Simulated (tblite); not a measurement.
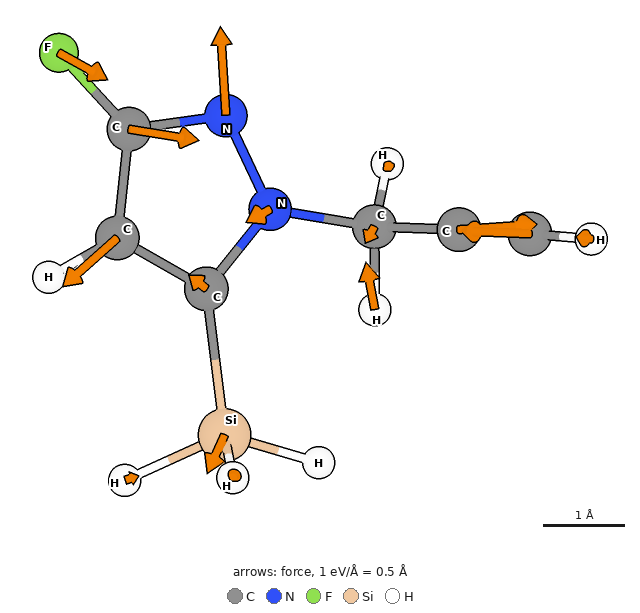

Starting geometry of C6H7FN2Si with the computed forces as orange arrows. The picture is a ball-and-stick view, seen face on.

Theory: tblite 0.8.0, GFN2-xTB geometry optimisation, gas phase. 

Is this structure relaxed? If not, where do the atoms go?

It isn't relaxed: the largest force vector, on a C atom, is 2.66 eV/Å. The final displacements have little in common with the starting forces (cosine between the two patterns 0.11). The atom that moves furthest after the best rigid fit is an H atom (1.37 Å). Largest moves by element: H 1.37 Å, C 0.39 Å, F 0.33 Å, N 0.14 Å, Si 0.14 Å. Among the contacts that change: C–N 1.359 → 1.318 Å, C–H 1.135 → 1.096 Å, C–Si 1.842 → 1.874 Å, C–F 1.359 → 1.331 Å. Bond angles that change, for instance: N–C–C 104.9° → 112.0°, N–C–F 128.2° → 121.1°, C–N–N 126.0° → 119.3°. Groups turn about C–Si by about 50°. The energy falls by 0.529 eV in 155 geometry steps. Cost: 1.3 s on 1 thread of Arm Neoverse V1, with other jobs on the host.
